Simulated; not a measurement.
## Run report: C$_{2}$H$_{10}$OSi$_{2}$, molecular dynamics (part 4 of 4)

Continued. System: C$_{2}$H$_{10}$OSi$_{2}$. Method: RKS LDA/STO-3G. It belongs to a series of runs on one base structure; here: dynamics from the highest image of the converged band.

Geometry of the input (Å):
```
C  -2.1718  -0.7364  -0.9443
C  -0.8657  -0.3317  -0.2385
O  0.1883  -0.0770  -1.2389
Si 1.9027  -0.1972  -0.3574
Si 1.6559  0.9551  1.5771
H  -2.0331  -1.6735  -1.5065
H  -2.9667  -0.8884  -0.1962
H  -2.4910  0.0518  -1.6441
H  -0.5438  -1.1300  0.4714
H  -1.0122  0.6004  0.3544
H  0.8816  -1.1225  -1.2254
H  2.5634  0.8181  -1.1933
H  1.1114  2.2940  1.4201
H  0.8073  0.2776  2.5394
H  2.9517  1.1090  2.2114
```

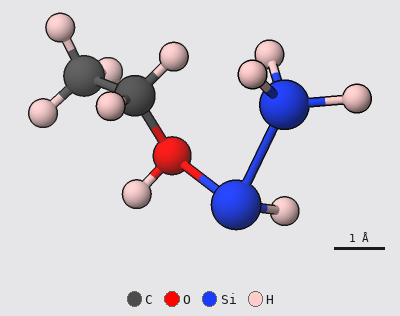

Fig. 1: The geometry at step 167 of the log (ball-and-stick view, seen at a tilt).

## Trajectory as extended XYZ, continued
```
15
Properties=species:S:1:pos:R:3:forces:R:3 step=127 time_fs=63.5 energy=-19698.66850 temperature=178.2
C    -2.2651   -0.5601   -0.9198    0.3303  -0.5448  -0.0689
C    -0.9033   -0.4441   -0.2123   -0.1918   0.3459   0.8388
O     0.2472   -0.1535   -1.0905   -0.1045  -0.2359  -0.8050
Si    2.1076   -0.2094   -0.4007   -0.5942  -0.5134   0.6144
Si    1.5361    0.9532    1.5296    0.6161  -0.0793  -0.5076
H    -2.3163   -1.4648   -1.5554    0.1101   0.2830  -0.1334
H    -3.0620   -0.6740   -0.1674    0.1209   0.1219   0.1844
H    -2.4626    0.3447   -1.4961   -0.1535   0.2457  -0.3934
H    -0.6937   -1.3639    0.3676    0.0657  -0.2660   0.1963
H    -0.9215    0.4193    0.5021    0.1230  -0.2871  -0.1926
H     0.2410   -0.9218   -1.7823   -0.0333   0.2839   0.2776
H     2.3164    1.0359   -1.1554    0.0541   0.5607  -0.1105
H     0.4703    1.9360    1.4308   -0.1396   0.0467   0.0857
H     1.2508    0.1600    2.7086   -0.2312  -0.1058  -0.0150
H     2.6978    1.7133    1.9483    0.0279   0.1446   0.0292
15
Properties=species:S:1:pos:R:3:forces:R:3 step=133 time_fs=66.5 energy=-19698.62284 temperature=151.3
C    -2.2631   -0.5544   -0.9277    0.1751  -0.0820   0.2639
C    -0.9070   -0.4485   -0.1944    0.0027  -1.4676   0.1261
O     0.2518   -0.1410   -1.0753   -0.3776  -0.6508  -0.7466
Si    2.1133   -0.2131   -0.4072   -0.5262  -0.1877   0.6774
Si    1.5314    0.9516    1.5201   -0.0817   0.2778  -0.5867
H    -2.3369   -1.4592   -1.5605    0.2317   0.3816  -0.2555
H    -3.0713   -0.6639   -0.1760    0.3012   0.2075   0.0193
H    -2.4257    0.3862   -1.4771   -0.2080  -0.2254  -0.3309
H    -0.6963   -1.4109    0.3604   -0.0522   0.5512  -0.1520
H    -0.9395    0.3771    0.5133    0.1273   0.6576   0.6665
H     0.2788   -0.9680   -1.7005   -0.0467   0.4764   0.1407
H     2.3231    1.0454   -1.1543    0.0602   0.3843  -0.0487
H     0.4082    1.9174    1.4074    0.4309  -0.4327   0.1183
H     1.2532    0.1547    2.6923   -0.2928  -0.2080   0.0768
H     2.6460    1.7375    1.9804    0.2561   0.3177   0.0314
15
Properties=species:S:1:pos:R:3:forces:R:3 step=140 time_fs=70.0 energy=-19698.62681 temperature=153.5
C    -2.2586   -0.5475   -0.9348    0.5134   0.8606   0.2193
C    -0.9114   -0.4635   -0.1716   -0.0133   0.5081   0.1513
O     0.2544   -0.1299   -1.0617   -0.7133  -0.1295   0.1597
Si    2.1179   -0.2177   -0.4123   -0.3468   0.7589   0.3650
Si    1.5261    0.9507    1.5071    0.4599   0.0865   0.1445
H    -2.3374   -1.4188   -1.5951    0.1852  -0.0687  -0.2878
H    -3.0557   -0.6322   -0.1811   -0.0750   0.0304   0.0907
H    -2.4035    0.4078   -1.4867   -0.0957  -0.5205  -0.0097
H    -0.7020   -1.4212    0.3437    0.1124  -0.1432   0.2599
H    -0.9464    0.3746    0.5771    0.1309  -0.4460  -0.3129
H     0.3187   -0.9871   -1.6024   -0.0039  -0.3668  -0.7013
H     2.3363    1.0896   -1.1541   -0.0249  -0.3888   0.2988
H     0.3756    1.8554    1.3916    0.1646  -0.1408   0.0185
H     1.2265    0.1295    2.6770   -0.1371   0.0061  -0.2095
H     2.6062    1.7944    2.0184   -0.1565  -0.0465  -0.1865
15
Properties=species:S:1:pos:R:3:forces:R:3 step=147 time_fs=73.5 energy=-19698.59444 temperature=134.3
C    -2.2494   -0.5342   -0.9396    0.5562  -0.2259   0.3614
C    -0.9157   -0.4756   -0.1480    0.2951   0.4749  -0.4265
O     0.2520   -0.1214   -1.0482   -0.6772  -1.2918  -0.3493
Si    2.1210   -0.2196   -0.4158   -0.3049   0.7904   0.4810
Si    1.5227    0.9500    1.4946    0.9558  -0.3912   0.4970
H    -2.3161   -1.3787   -1.6545    0.1126   0.0296   0.3960
H    -3.0453   -0.5975   -0.1798   -0.1681  -0.1937  -0.1708
H    -2.3935    0.3853   -1.5045   -0.0326   0.5447  -0.2089
H    -0.6973   -1.4402    0.3514    0.0250  -0.1694   0.1578
H    -0.9393    0.3374    0.6182    0.0314  -0.1936  -0.2228
H     0.3555   -1.0217   -1.5670   -0.1622   0.7104  -0.0808
H     2.3477    1.0970   -1.1244   -0.0029  -0.3365   0.1408
H     0.3578    1.7799    1.3772   -0.4479   0.3934  -0.1523
H     1.1840    0.1034    2.6405    0.0514   0.0877  -0.2094
H     2.5519    1.8480    2.0365   -0.2318  -0.2289  -0.2132
15
Properties=species:S:1:pos:R:3:forces:R:3 step=153 time_fs=76.5 energy=-19698.56643 temperature=117.7
C    -2.2374   -0.5231   -0.9411    0.1963   0.3743   0.1284
C    -0.9171   -0.4828   -0.1311    0.6576  -0.9854  -1.0374
O     0.2460   -0.1205   -1.0380   -0.5523  -0.6666   0.0766
Si    2.1226   -0.2186   -0.4171   -0.4150   0.1842   0.8147
Si    1.5226    0.9484    1.4853    0.0010  -0.2748   0.0460
H    -2.2872   -1.3456   -1.6764    0.0417  -0.2488   0.4234
H    -3.0510   -0.5838   -0.1925   -0.0484  -0.2409  -0.3542
H    -2.3867    0.4001   -1.5320    0.1882   0.1079   0.3332
H    -0.6910   -1.4696    0.3719   -0.1895   0.4783  -0.3192
H    -0.9295    0.2898    0.6358   -0.0318   0.7284   0.5075
H     0.3734   -1.0035   -1.5544   -0.2362   0.1271  -0.3411
H     2.3576    1.0751   -1.0866    0.0963   0.3022  -0.2960
H     0.3109    1.7442    1.3524    0.0033   0.1359  -0.1732
H     1.1507    0.0875    2.5916    0.1071  -0.0673   0.1446
H     2.4870    1.8760    2.0341    0.1818   0.0454   0.0466
15
Properties=species:S:1:pos:R:3:forces:R:3 step=160 time_fs=80.0 energy=-19698.57339 temperature=121.8
C    -2.2213   -0.5067   -0.9418    0.1495   0.4463  -0.0041
C    -0.9134   -0.4969   -0.1192    0.3025   0.8519  -0.2019
O     0.2353   -0.1236   -1.0255   -0.1876  -0.1083   0.2410
Si    2.1229   -0.2167   -0.4155   -0.3689   0.0814   0.6831
Si    1.5222    0.9455    1.4747   -0.8381   0.0523  -0.1168
H    -2.2489   -1.3342   -1.6617    0.0038  -0.3200   0.0354
H    -3.0651   -0.5926   -0.2403   -0.1127  -0.1326  -0.0356
H    -2.3590    0.4278   -1.5298    0.2490  -0.1759   0.4209
H    -0.7004   -1.4676    0.3687   -0.0214  -0.3174  -0.0122
H    -0.9203    0.2898    0.6880    0.0247  -0.2939  -0.6063
H     0.3690   -0.9728   -1.5789   -0.3028  -0.2484  -0.4275
H     2.3785    1.0787   -1.0728    0.0406   0.3061  -0.3559
H     0.2611    1.7150    1.3059    0.6010  -0.1866  -0.0755
H     1.1237    0.0627    2.5500    0.1591  -0.0447   0.2970
H     2.4300    1.9129    2.0361    0.3012   0.0897   0.1585
15
Properties=species:S:1:pos:R:3:forces:R:3 step=167 time_fs=83.5 energy=-19698.59474 temperature=134.4
C    -2.2039   -0.4877   -0.9420    0.0027  -1.1572   0.3505
C    -0.9067   -0.5051   -0.1102   -0.0667   0.3216  -0.1840
O     0.2235   -0.1285   -1.0120    0.4017  -0.6949  -0.6224
Si    2.1217   -0.2142   -0.4113   -0.1069   0.5581   0.0379
Si    1.5190    0.9427    1.4639   -0.1451   0.0776   0.5419
H    -2.2094   -1.3512   -1.6384    0.0323   0.3558  -0.0556
H    -3.0885   -0.6155   -0.2944    0.1341   0.1136   0.1461
H    -2.3053    0.4471   -1.4884    0.0192   0.4582  -0.3202
H    -0.7142   -1.4916    0.3603    0.0051  -0.1730   0.0057
H    -0.9086    0.2716    0.6881    0.0516  -0.0433  -0.1979
H     0.3283   -0.9557   -1.6420   -0.3995   0.6125   0.3516
H     2.4022    1.1101   -1.0957   -0.1910  -0.4308   0.0487
H     0.2703    1.6707    1.2499    0.1098   0.1244  -0.0436
H     1.1157    0.0357    2.5387    0.2289   0.2425   0.0394
H     2.4027    1.9546    2.0526   -0.0760  -0.3650  -0.0979
15
Properties=species:S:1:pos:R:3:forces:R:3 step=173 time_fs=86.5 energy=-19698.56938 temperature=119.5
C    -2.1890   -0.4784   -0.9399   -0.1877  -0.3289   0.1046
C    -0.9012   -0.5096   -0.1042   -0.1518  -1.1146  -0.4467
O     0.2154   -0.1359   -1.0033    0.6168   0.2635  -0.0499
Si    2.1202   -0.2104   -0.4074   -0.0158   0.3233  -0.2533
Si    1.5156    0.9405    1.4562    0.3812  -0.0982   0.7001
H    -2.1731   -1.3411   -1.6259    0.0096   0.2779  -0.4399
H    -3.0984   -0.6261   -0.3280    0.2609   0.2584   0.2160
H    -2.2555    0.4918   -1.4717   -0.0799  -0.3801  -0.0420
H    -0.7255   -1.5272    0.3532   -0.0267   0.5324  -0.1742
H    -0.8940    0.2527    0.6702    0.0332   0.5951   0.6952
H     0.2584   -0.8995   -1.6768   -0.2057  -0.2316  -0.2796
H     2.4068    1.1046   -1.1147   -0.2574  -0.4457   0.1300
H     0.2904    1.6426    1.1976   -0.4533   0.4246  -0.0197
H     1.1288    0.0321    2.5354    0.1266   0.2576   0.0018
H     2.3767    1.9616    2.0603   -0.0500  -0.3336  -0.1424
15
Properties=species:S:1:pos:R:3:forces:R:3 step=180 time_fs=90.0 energy=-19698.58080 temperature=126.0
C    -2.1728   -0.4705   -0.9368    0.0282   0.0312  -0.2664
C    -0.8963   -0.5218   -0.0996   -0.2986   0.7527   0.5616
O     0.2102   -0.1433   -0.9939    0.6905   0.0114  -0.4796
Si    2.1184   -0.2051   -0.4037   -0.0773  -0.7360  -0.1742
Si    1.5126    0.9377    1.4496   -0.3557   0.1663   0.0846
H    -2.1312   -1.3014   -1.6567   -0.1397   0.0981  -0.3654
H    -3.0860   -0.6131   -0.3431    0.0119   0.1277   0.2686
H    -2.2068    0.5079   -1.4577   -0.1966  -0.3454   0.0238
H    -0.7388   -1.5269    0.3332    0.1671  -0.2439   0.2535
H    -0.8742    0.2712    0.7007   -0.0412  -0.5974  -0.3556
H     0.1559   -0.8485   -1.7401    0.0968   0.1344   0.0824
H     2.3860    1.0592   -1.1272   -0.1433   0.2988  -0.1797
H     0.2752    1.6498    1.1377    0.0302   0.1132   0.2655
H     1.1554    0.0523    2.5351   -0.1314  -0.0150   0.2219
H     2.3461    1.9402    2.0569    0.3591   0.2038   0.0590
15
Properties=species:S:1:pos:R:3:forces:R:3 step=187 time_fs=93.5 energy=-19698.55028 temperature=107.9
C    -2.1567   -0.4635   -0.9360   -0.1430  -0.6521  -0.3167
C    -0.8940   -0.5292   -0.0909    0.0298   0.0135   0.1152
O     0.2098   -0.1505   -0.9879    0.5041  -0.1296  -0.6643
Si    2.1163   -0.2027   -0.4008   -0.0578  -1.1016  -0.3911
Si    1.5082    0.9358    1.4437   -0.6825   0.6954   0.1930
H    -2.1055   -1.2475   -1.7231   -0.2711   0.0956   0.3197
H    -3.0687   -0.5858   -0.3307    0.0272  -0.0924  -0.0336
H    -2.1802    0.4962   -1.4453   -0.2090   0.6485  -0.1840
H    -0.7355   -1.5432    0.3364    0.0974  -0.0737   0.1316
H    -0.8591    0.2403    0.7081   -0.1150  -0.1202   0.0730
H     0.0657   -0.7856   -1.7942    0.4077   0.3326   0.4438
H     2.3476    1.0423   -1.1574   -0.0886   0.4448  -0.1653
H     0.2621    1.6710    1.1081    0.4409  -0.1645   0.4669
H     1.1685    0.0736    2.5569   -0.2082  -0.0325   0.0902
H     2.3520    1.9358    2.0565    0.2680   0.1362  -0.0783
15
Properties=species:S:1:pos:R:3:forces:R:3 step=193 time_fs=96.5 energy=-19698.52379 temperature=92.4
C    -2.1441   -0.4610   -0.9378   -0.4749   0.7873  -0.4273
C    -0.8918   -0.5352   -0.0826    0.4216  -1.2086  -0.5796
O     0.2127   -0.1570   -0.9859    0.5643   0.6428   0.7203
Si    2.1143   -0.2040   -0.3997   -0.0013  -0.5363  -0.9574
Si    1.5025    0.9362    1.4394    0.0090   0.7477   0.9091
H    -2.1072   -1.1959   -1.7584   -0.2131  -0.3862   0.2414
H    -3.0521   -0.5696   -0.3209    0.0057  -0.2093  -0.1968
H    -2.1760    0.5289   -1.4447   -0.0905  -0.1648   0.4087
H    -0.7235   -1.5648    0.3515   -0.0560   0.4474  -0.2155
H    -0.8562    0.2005    0.7191   -0.1181   0.5643   0.6185
H     0.0219   -0.7073   -1.8100    0.2736  -0.4706  -0.5544
H     2.3060    1.0646   -1.1963   -0.1018  -0.1645   0.2735
H     0.2850    1.6782    1.1234   -0.0227   0.0911   0.3223
H     1.1616    0.0898    2.5837   -0.1116   0.1276  -0.2297
H     2.3813    1.9436    2.0490   -0.0842  -0.2679  -0.3331
15
Properties=species:S:1:pos:R:3:forces:R:3 step=200 time_fs=100.0 energy=-19698.54062 temperature=102.3
C    -2.1335   -0.4518   -0.9434   -0.5672   0.6458  -0.0413
C    -0.8858   -0.5502   -0.0768    0.2871   0.5371  -0.0880
O     0.2196   -0.1612   -0.9802    0.3035   0.1513   0.0168
Si    2.1119   -0.2077   -0.4021   -0.0657  -0.2206  -1.0856
Si    1.4959    0.9395    1.4377    0.3527   0.4051   0.8726
H    -2.1306   -1.1743   -1.7744   -0.0218  -0.3270   0.1593
H    -3.0349   -0.5730   -0.3275   -0.1783  -0.2191  -0.0483
H    -2.1803    0.5551   -1.4057    0.0279  -0.1283   0.2367
H    -0.7134   -1.5568    0.3513    0.0006  -0.3856  -0.0067
H    -0.8652    0.1942    0.7741   -0.0563  -0.3956  -0.6984
H     0.0043   -0.6513   -1.8635    0.4025   0.0584   0.5356
H     2.2477    1.0742   -1.2131    0.0141  -0.3728   0.4151
H     0.3056    1.6993    1.1744   -0.4814   0.3957   0.0904
H     1.1416    0.1203    2.5928   -0.0268   0.0302  -0.1563
H     2.4098    1.9275    2.0074    0.0091  -0.1747  -0.2021
```

## Key numbers

- outcome: finished
- mean temperature over the second half: 131 K
- trajectory: 200 steps, 100 fs
- ensemble: nve
- temperature in the input: 100.0 K
- time step: 0.5 fs
- potential energy (last step): −19698.5406 eV
- mean-field energy (last step): −19698.5406 eV
- largest force (length of the vector) (last step): 1.110 eV/Å
- hardware: 1 thread of Arm Neoverse V2, 24 GiB of memory available, shared host
- wall time: 6.3 min
- peak memory: 0.098 GiB

## Notes

So short a trajectory is not equilibrated.
